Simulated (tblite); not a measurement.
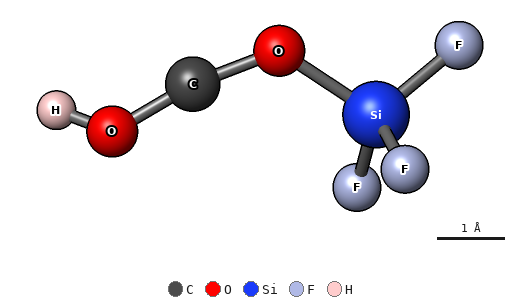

*The starting structure (ball-and-stick view, seen at a tilt).*

Bond lengths as drawn: C–O 1.39 to 1.40 Å, F–Si 1.67 to 1.68 Å, H–O 0.98 Å and O–Si 1.76 Å.

**Geometry relaxation of CHF₃O₂Si**

- system: CHF₃O₂Si, multiplicity 3, SMILES O[C]O[Si](F)(F)F
- method: GFN2-xTB geometry optimisation, gas phase (tblite 0.8.0)

## Input
```
{"job": {"kind": "relax", "xc": "GFN2-xTB", "basis": "xTB"}, "charge": 0, "multiplicity": 3}
C     -0.435341    -1.748290     0.843286
O      0.714614    -2.410486     0.393730
O     -1.557313    -0.967208     1.097292
Si    -2.417927    -0.009245    -0.103585
F     -1.600579     1.432204    -0.390700
F     -2.538550    -0.878914    -1.518957
F     -3.935054     0.353411     0.500771
H      0.971763    -3.310466     0.668028
```

The first line tells a small driver script what to run in tblite; the rest is the geometry in Å.

Command:
```bash
OMP_NUM_THREADS=1 python <driver script> task.json out
```

## The program's output
```
step      E/eV     max force
  0    -726.05978    3.635
  1    -726.65191    3.048
  2    -727.55289    1.809
  3    -727.74522    1.849
  4    -727.96984    1.174
  5    -728.01570    0.676
  6    -728.03982    0.592
  7    -728.07239    0.712
  8    -728.10913    0.753
  9    -728.13195    0.596
 10    -728.14742    0.272
 11    -728.15346    0.261
 12    -728.16279    0.363
 13    -728.17877    0.531
 14    -728.19438    0.453
 15    -728.20184    0.283
 16    -728.20685    0.229
 17    -728.21097    0.228
 18    -728.21753    0.281
 19    -728.22347    0.266
 20    -728.22841    0.204
 21    -728.23170    0.199
 22    -728.23507    0.237
 23    -728.24040    0.269
 24    -728.24633    0.342
 25    -728.24897    0.189
 26    -728.25071    0.157
 27    -728.25122    0.077
 28    -728.25164    0.062
 29    -728.25223    0.116
 30    -728.25278    0.145
 31    -728.25369    0.149
 32    -728.25471    0.115
 33    -728.25561    0.061
 34    -728.25613    0.056
 35    -728.25643    0.051
 36    -728.25682    0.066
 37    -728.25750    0.097
 38    -728.25834    0.104
 39    -728.25897    0.111
 40    -728.25938    0.077
 41    -728.25970    0.068
 42    -728.25996    0.062
 43    -728.26051    0.083
 44    -728.26113    0.111
 45    -728.26205    0.115
 46    -728.26277    0.082
 47    -728.26330    0.053
 48    -728.26368    0.049
 49    -728.26404    0.056
 50    -728.26447    0.060
 51    -728.26520    0.147
 52    -728.26531    0.136
 53    -728.26721    0.126
 54    -728.26889    0.193
 55    -728.27157    0.212
 56    -728.27218    0.077
 57    -728.27251    0.054
 58    -728.27259    0.023
 59    -728.27260    0.011
 60    -728.27262    0.009
 61    -728.27262    0.010
 62    -728.27264    0.016
 63    -728.27266    0.018
 64    -728.27267    0.015
 65    -728.27268    0.009
 66    -728.27269    0.010
 67    -728.27271    0.014
 68    -728.27274    0.026
 69    -728.27282    0.046
 70    -728.27299    0.075
 71    -728.27324    0.094
 72    -728.27351    0.072
 73    -728.27370    0.022
 74    -728.27375    0.016
 75    -728.27377    0.009
 76    -728.27377    0.004
```

## Trajectory as extended XYZ (Å, eV, eV/Å), 26 of the 27 frames kept, from step=0 to step=76
```
8
Properties=species:S:1:pos:R:3:forces:R:3 step=0 energy=-726.05978
C    -0.4353   -1.7483    0.8433    0.0900  -0.8020   1.7660
O     0.7146   -2.4105    0.3937   -1.5690   2.0380  -0.5630
O    -1.5573   -0.9672    1.0973    1.0410  -0.0030  -3.4830
Si   -2.4179   -0.0092   -0.1036    0.1590  -0.1380   0.6430
F    -1.6006    1.4322   -0.3907   -1.4040  -2.3130   0.3150
F    -2.5386   -0.8789   -1.5190    0.1490   1.4380   1.9960
F    -3.9351    0.3534    0.5008    2.5530  -0.5650  -1.0260
H     0.9718   -3.3105    0.6680   -1.0200   0.3440   0.3520
8
Properties=species:S:1:pos:R:3:forces:R:3 step=3 energy=-727.74522
C    -0.4471   -1.8008    1.0112    0.0420  -0.2430   1.1590
O     0.6332   -2.3209    0.3461   -0.5970  -0.0850   0.0190
O    -1.4831   -0.9700    0.8545    1.3870  -1.1790   0.3200
Si   -2.3694   -0.0522   -0.0567    0.0530  -0.0210  -0.2160
F    -1.6813    1.3074   -0.3752    0.4330   0.9630  -0.1680
F    -2.5360   -0.7928   -1.4142   -0.3400  -0.4450  -1.2610
F    -3.7940    0.3204    0.4512   -0.4010  -0.0600   0.5070
H     0.8793   -3.2300    0.6729   -0.5770   1.0700  -0.3620
8
Properties=species:S:1:pos:R:3:forces:R:3 step=6 energy=-728.03982
C    -0.4319   -1.8374    1.1403   -0.1960   0.3580   0.2630
O     0.5575   -2.2823    0.3363    0.0480  -0.1610   0.0850
O    -1.4012   -1.0246    0.7960   -0.4510   0.2220   0.1150
Si   -2.3361   -0.0759   -0.0712    0.1640  -0.0840  -0.2210
F    -1.6774    1.3292   -0.3784    0.0290  -0.0250   0.0490
F    -2.5601   -0.7908   -1.4622   -0.1390   0.0450  -0.2290
F    -3.7718    0.2993    0.4781    0.4640  -0.3170   0.1860
H     0.8228   -3.1564    0.6511    0.0820  -0.0390  -0.2470
8
Properties=species:S:1:pos:R:3:forces:R:3 step=9 energy=-728.13195
C    -0.4356   -1.7921    1.2010   -0.1970   0.3270  -0.2590
O     0.5142   -2.2733    0.3645    0.0720   0.0010   0.1100
O    -1.4449   -1.0209    0.8322   -0.1850   0.0260  -0.1480
Si   -2.3070   -0.0834   -0.1402    0.3680  -0.3700   0.2880
F    -1.6616    1.3437   -0.3736    0.0020  -0.1740  -0.1330
F    -2.5944   -0.7872   -1.5309    0.0830   0.2090   0.1240
F    -3.6957    0.2343    0.5321    0.1010  -0.1490   0.0600
H     0.8266   -3.1600    0.6049   -0.2430   0.1300  -0.0410
8
Properties=species:S:1:pos:R:3:forces:R:3 step=12 energy=-728.16279
C    -0.4422   -1.7568    1.2051    0.2680  -0.1040   0.0980
O     0.5028   -2.2541    0.3794    0.1470   0.1730  -0.0850
O    -1.4658   -1.0331    0.8339   -0.0600  -0.2150   0.1570
Si   -2.2802   -0.1028   -0.1444   -0.2650   0.2440  -0.0480
F    -1.6555    1.3272   -0.3886    0.1160   0.0060  -0.1540
F    -2.5953   -0.7632   -1.5421    0.0850   0.0250  -0.0980
F    -3.6572    0.1946    0.5565   -0.0730  -0.0750   0.0870
H     0.7950   -3.1509    0.5901   -0.2190  -0.0530   0.0440
8
Properties=species:S:1:pos:R:3:forces:R:3 step=15 energy=-728.20184
C    -0.4130   -1.7096    1.2093    0.1220   0.1400   0.2130
O     0.5263   -2.2023    0.3894    0.0990  -0.1200   0.0770
O    -1.5124   -1.0900    0.8547   -0.0390  -0.0570  -0.0690
Si   -2.2685   -0.1100   -0.1380   -0.1670   0.1070   0.0010
F    -1.6230    1.2992   -0.4468    0.0520   0.0020   0.0180
F    -2.5717   -0.7162   -1.5634    0.0400  -0.0820  -0.0260
F    -3.6328    0.1280    0.6081   -0.1230   0.0760  -0.0190
H     0.6967   -3.1383    0.5765    0.0160  -0.0660  -0.1950
8
Properties=species:S:1:pos:R:3:forces:R:3 step=18 energy=-728.21753
C    -0.3885   -1.6838    1.2212   -0.0670   0.1730  -0.1970
O     0.5448   -2.2045    0.4060   -0.1080   0.0680   0.2350
O    -1.5211   -1.1061    0.8473    0.1220   0.0070  -0.1130
Si   -2.2895   -0.0998   -0.1299    0.1900  -0.2010   0.0510
F    -1.6116    1.2941   -0.4531   -0.0630  -0.0770   0.0870
F    -2.5578   -0.7217   -1.5604   -0.0110  -0.0020   0.1290
F    -3.6594    0.1375    0.6078    0.0030   0.0550  -0.0710
H     0.6847   -3.1547    0.5509   -0.0660  -0.0230  -0.1220
8
Properties=species:S:1:pos:R:3:forces:R:3 step=21 energy=-728.23170
C    -0.3688   -1.6401    1.2293    0.0050  -0.0540  -0.0070
O     0.5551   -2.1933    0.4434    0.1840  -0.0240   0.0060
O    -1.5209   -1.1278    0.8266    0.0250  -0.0020   0.0800
Si   -2.2910   -0.1081   -0.1200    0.0010   0.0030  -0.0650
F    -1.6062    1.2769   -0.4530   -0.0200   0.0560   0.1080
F    -2.5479   -0.7224   -1.5510   -0.0880  -0.0990  -0.0400
F    -3.6675    0.1399    0.6047    0.0670   0.0210  -0.0690
H     0.6486   -3.1639    0.5099   -0.1720   0.0990  -0.0130
8
Properties=species:S:1:pos:R:3:forces:R:3 step=24 energy=-728.24633
C    -0.3482   -1.6112    1.2378    0.1910  -0.1370   0.2490
O     0.5920   -2.1744    0.4890    0.1840   0.0170  -0.0810
O    -1.5066   -1.1478    0.8145   -0.2140   0.1240  -0.0120
Si   -2.2773   -0.1278   -0.1277   -0.1240   0.1330  -0.0720
F    -1.6092    1.2718   -0.4226    0.0500   0.0680   0.0090
F    -2.5641   -0.7456   -1.5503   -0.0220  -0.0880  -0.0690
F    -3.6525    0.1442    0.5858   -0.0330  -0.0260   0.0110
H     0.5675   -3.1481    0.4633   -0.0310  -0.0910  -0.0350
8
Properties=species:S:1:pos:R:3:forces:R:3 step=27 energy=-728.25122
C    -0.3395   -1.6128    1.2436   -0.0190  -0.0390   0.0160
O     0.6071   -2.1772    0.4986   -0.0040   0.0540   0.0220
O    -1.5033   -1.1427    0.8129    0.0170   0.0740  -0.0050
Si   -2.2826   -0.1250   -0.1327    0.0130   0.0080   0.0080
F    -1.6095    1.2773   -0.4096    0.0130  -0.0010  -0.0260
F    -2.5697   -0.7615   -1.5497    0.0060  -0.0060   0.0180
F    -3.6591    0.1532    0.5760   -0.0150  -0.0430   0.0040
H     0.5583   -3.1502    0.4507   -0.0110  -0.0480  -0.0380
8
Properties=species:S:1:pos:R:3:forces:R:3 step=30 energy=-728.25278
C    -0.3467   -1.6241    1.2483   -0.0200   0.0020   0.0020
O     0.6054   -2.1756    0.5012   -0.0040  -0.1430   0.0220
O    -1.4967   -1.1261    0.8151    0.0240   0.0060   0.0320
Si   -2.2821   -0.1212   -0.1352    0.0010   0.0090   0.0160
F    -1.6084    1.2808   -0.4112   -0.0040   0.0050  -0.0410
F    -2.5717   -0.7658   -1.5481    0.0170   0.0080   0.0120
F    -3.6602    0.1465    0.5751   -0.0060  -0.0230  -0.0050
H     0.5621   -3.1535    0.4446   -0.0070   0.1370  -0.0380
8
Properties=species:S:1:pos:R:3:forces:R:3 step=33 energy=-728.25561
C    -0.3533   -1.6342    1.2647    0.0020   0.0080   0.0150
O     0.6103   -2.1746    0.5249    0.0090  -0.0600  -0.0030
O    -1.4812   -1.1018    0.8225   -0.0150  -0.0190   0.0430
Si   -2.2773   -0.1165   -0.1364    0.0160  -0.0190   0.0210
F    -1.6027    1.2827   -0.4258   -0.0490   0.0000  -0.0320
F    -2.5703   -0.7717   -1.5438    0.0330   0.0110  -0.0010
F    -3.6603    0.1202    0.5755    0.0030   0.0350  -0.0130
H     0.5365   -3.1430    0.4083    0.0010   0.0450  -0.0300
8
Properties=species:S:1:pos:R:3:forces:R:3 step=36 energy=-728.25682
C    -0.3483   -1.6306    1.2743    0.0040  -0.0310   0.0150
O     0.6179   -2.1768    0.5421   -0.0150   0.0630  -0.0120
O    -1.4764   -1.1010    0.8286   -0.0090   0.0040   0.0330
Si   -2.2744   -0.1184   -0.1323    0.0070  -0.0130  -0.0010
F    -1.6059    1.2807   -0.4360   -0.0420   0.0060  -0.0070
F    -2.5630   -0.7742   -1.5403    0.0310  -0.0140  -0.0040
F    -3.6618    0.1149    0.5725    0.0220   0.0320  -0.0050
H     0.5133   -3.1337    0.3809    0.0010  -0.0480  -0.0190
8
Properties=species:S:1:pos:R:3:forces:R:3 step=42 energy=-728.25996
C    -0.3635   -1.6634    1.2906   -0.0080   0.0170   0.0050
O     0.6098   -2.1768    0.5447   -0.0060  -0.0140  -0.0260
O    -1.4671   -1.0732    0.8644   -0.0290   0.0030  -0.0110
Si   -2.2651   -0.1207   -0.1271   -0.0050   0.0040  -0.0030
F    -1.6353    1.2898   -0.4584    0.0260   0.0000   0.0130
F    -2.5348   -0.7881   -1.5342    0.0400  -0.0460   0.0130
F    -3.6564    0.1227    0.5654   -0.0040   0.0010   0.0180
H     0.5140   -3.1293    0.3444   -0.0130   0.0350  -0.0090
8
Properties=species:S:1:pos:R:3:forces:R:3 step=45 energy=-728.26205
C    -0.3665   -1.6597    1.2958    0.0250  -0.0060  -0.0260
O     0.6049   -2.1683    0.5422   -0.0780  -0.0810  -0.0140
O    -1.4756   -1.0744    0.8768    0.0070   0.0140   0.0260
Si   -2.2642   -0.1220   -0.1229    0.0190   0.0010  -0.0050
F    -1.6361    1.2874   -0.4656    0.0060  -0.0230   0.0220
F    -2.4977   -0.8127   -1.5260   -0.0120  -0.0100   0.0270
F    -3.6540    0.1264    0.5725    0.0150  -0.0080  -0.0400
H     0.4908   -3.1157    0.3171    0.0190   0.1130   0.0100
8
Properties=species:S:1:pos:R:3:forces:R:3 step=48 energy=-728.26368
C    -0.3792   -1.6778    1.3113    0.0010   0.0190   0.0080
O     0.5940   -2.1651    0.5483   -0.0110   0.0180  -0.0280
O    -1.4693   -1.0491    0.9089    0.0080   0.0030   0.0380
Si   -2.2535   -0.1244   -0.1188    0.0080  -0.0120   0.0170
F    -1.6492    1.2902   -0.4789    0.0370  -0.0180   0.0090
F    -2.4574   -0.8480   -1.5102   -0.0220   0.0050   0.0080
F    -3.6476    0.1263    0.5659   -0.0210  -0.0100  -0.0430
H     0.4640   -3.0909    0.2634    0.0000  -0.0050  -0.0090
8
Properties=species:S:1:pos:R:3:forces:R:3 step=51 energy=-728.26520
C    -0.3874   -1.6887    1.3265    0.0350  -0.0070   0.0640
O     0.5830   -2.1618    0.5525    0.0420   0.1390  -0.0230
O    -1.4583   -1.0174    0.9474   -0.0470   0.0190   0.0270
Si   -2.2414   -0.1274   -0.1104   -0.0150  -0.0290   0.0090
F    -1.6414    1.2847   -0.4863    0.0270  -0.0270   0.0030
F    -2.4282   -0.8849   -1.4865   -0.0010   0.0190  -0.0190
F    -3.6514    0.1141    0.5433   -0.0180   0.0160  -0.0210
H     0.4267   -3.0576    0.2034   -0.0240  -0.1300  -0.0410
8
Properties=species:S:1:pos:R:3:forces:R:3 step=54 energy=-728.26889
C    -0.3890   -1.6869    1.3391    0.0450  -0.0250   0.0510
O     0.5593   -2.1415    0.5269    0.0380   0.1880   0.0160
O    -1.4658   -0.9983    1.0042   -0.0370   0.0200   0.0200
Si   -2.2295   -0.1393   -0.0948   -0.0170  -0.0110   0.0000
F    -1.6192    1.2638   -0.4885    0.0170  -0.0340   0.0070
F    -2.3812   -0.9275   -1.4579    0.0020   0.0120  -0.0360
F    -3.6573    0.1104    0.5141   -0.0160   0.0210  -0.0020
H     0.3842   -3.0198    0.1467   -0.0330  -0.1700  -0.0560
8
Properties=species:S:1:pos:R:3:forces:R:3 step=57 energy=-728.27251
C    -0.3811   -1.6703    1.3394   -0.0420   0.0300  -0.0160
O     0.5299   -2.1049    0.4756    0.0000  -0.0420  -0.0030
O    -1.4900   -1.0022    1.0491    0.0260  -0.0090   0.0060
Si   -2.2273   -0.1549   -0.0813    0.0130  -0.0200  -0.0050
F    -1.5829    1.2326   -0.4747    0.0050  -0.0090   0.0030
F    -2.3517   -0.9487   -1.4449   -0.0060   0.0080   0.0070
F    -3.6656    0.1182    0.4908   -0.0080   0.0040   0.0040
H     0.3703   -3.0088    0.1358    0.0120   0.0370   0.0050
8
Properties=species:S:1:pos:R:3:forces:R:3 step=60 energy=-728.27262
C    -0.3811   -1.6691    1.3381    0.0010  -0.0050   0.0000
O     0.5329   -2.1079    0.4789   -0.0030   0.0000   0.0040
O    -1.4885   -1.0025    1.0446    0.0000   0.0010   0.0000
Si   -2.2281   -0.1543   -0.0828   -0.0040  -0.0030  -0.0030
F    -1.5824    1.2335   -0.4732    0.0030  -0.0080   0.0000
F    -2.3591   -0.9445   -1.4474   -0.0010   0.0020  -0.0030
F    -3.6660    0.1171    0.4916    0.0000   0.0060   0.0050
H     0.3739   -3.0113    0.1401    0.0030   0.0070  -0.0020
8
Properties=species:S:1:pos:R:3:forces:R:3 step=63 energy=-728.27266
C    -0.3819   -1.6696    1.3378   -0.0010  -0.0050  -0.0010
O     0.5332   -2.1075    0.4792    0.0040   0.0160   0.0090
O    -1.4888   -1.0027    1.0436   -0.0020  -0.0050  -0.0010
Si   -2.2295   -0.1553   -0.0835   -0.0010   0.0000  -0.0010
F    -1.5812    1.2314   -0.4729    0.0030  -0.0010  -0.0030
F    -2.3613   -0.9425   -1.4499   -0.0040   0.0000   0.0040
F    -3.6660    0.1188    0.4936    0.0020   0.0020   0.0000
H     0.3770   -3.0115    0.1421   -0.0010  -0.0070  -0.0070
8
Properties=species:S:1:pos:R:3:forces:R:3 step=66 energy=-728.27269
C    -0.3834   -1.6718    1.3402   -0.0040  -0.0020   0.0020
O     0.5335   -2.1060    0.4821    0.0020   0.0000  -0.0010
O    -1.4880   -1.0006    1.0466   -0.0070  -0.0070  -0.0010
Si   -2.2291   -0.1570   -0.0831    0.0040   0.0040   0.0030
F    -1.5796    1.2285   -0.4746    0.0040   0.0040  -0.0040
F    -2.3588   -0.9458   -1.4488   -0.0060  -0.0030   0.0050
F    -3.6653    0.1193    0.4934    0.0010   0.0010  -0.0020
H     0.3724   -3.0055    0.1341    0.0060   0.0030  -0.0020
8
Properties=species:S:1:pos:R:3:forces:R:3 step=69 energy=-728.27282
C    -0.3887   -1.6769    1.3432    0.0100  -0.0060  -0.0060
O     0.5359   -2.1011    0.4878   -0.0320  -0.0320  -0.0060
O    -1.4914   -1.0029    1.0493    0.0050  -0.0120   0.0050
Si   -2.2284   -0.1585   -0.0821    0.0020   0.0070  -0.0050
F    -1.5719    1.2226   -0.4780    0.0000  -0.0010  -0.0030
F    -2.3618   -0.9518   -1.4449   -0.0030  -0.0010   0.0010
F    -3.6640    0.1240    0.4925   -0.0020   0.0050   0.0000
H     0.3719   -2.9943    0.1220    0.0200   0.0390   0.0130
8
Properties=species:S:1:pos:R:3:forces:R:3 step=72 energy=-728.27351
C    -0.4144   -1.7017    1.3462    0.0290  -0.0140  -0.0270
O     0.5457   -2.0765    0.5054   -0.0650  -0.0300   0.0100
O    -1.5188   -1.0336    1.0447    0.0270  -0.0090   0.0030
Si   -2.2339   -0.1640   -0.0820   -0.0070   0.0070  -0.0110
F    -1.5319    1.1919   -0.4883   -0.0110  -0.0190   0.0030
F    -2.4026   -0.9573   -1.4414    0.0030   0.0090   0.0040
F    -3.6574    0.1634    0.4989    0.0090   0.0040  -0.0020
H     0.4149   -2.9612    0.1065    0.0150   0.0520   0.0210
8
Properties=species:S:1:pos:R:3:forces:R:3 step=75 energy=-728.27377
C    -0.4292   -1.7187    1.3486   -0.0060   0.0010   0.0030
O     0.5466   -2.0638    0.5153    0.0080   0.0050  -0.0010
O    -1.5291   -1.0445    1.0458   -0.0010   0.0010  -0.0020
Si   -2.2362   -0.1692   -0.0817    0.0020  -0.0020   0.0000
F    -1.5140    1.1733   -0.4952    0.0010   0.0010   0.0000
F    -2.4193   -0.9608   -1.4403    0.0000   0.0000   0.0020
F    -3.6519    0.1839    0.5025   -0.0010   0.0000   0.0000
H     0.4347   -2.9391    0.0947   -0.0020  -0.0060  -0.0030
8
Properties=species:S:1:pos:R:3:forces:R:3 step=76 energy=-728.27377
C    -0.4323   -1.7221    1.3495    0.0020   0.0000  -0.0040
O     0.5472   -2.0612    0.5177   -0.0020  -0.0030   0.0010
O    -1.5311   -1.0461    1.0467   -0.0010   0.0000   0.0000
Si   -2.2363   -0.1701   -0.0814    0.0000   0.0020   0.0000
F    -1.5100    1.1697   -0.4968   -0.0010  -0.0020   0.0010
F    -2.4219   -0.9627   -1.4391    0.0000   0.0010   0.0020
F    -3.6510    0.1874    0.5027    0.0010  -0.0010  -0.0010
H     0.4370   -2.9338    0.0906    0.0000   0.0030   0.0020
```

## Key numbers

| quantity | value |
| --- | --- |
| outcome | converged |
| total energy | −728.2738 eV |
| hardware | 1 CPU thread, shared host |
| wall time | 1.2 s |
| peak memory | 0.18 GiB |

Hardware: one thread of Arm Neoverse V2. The machine was shared with other jobs.
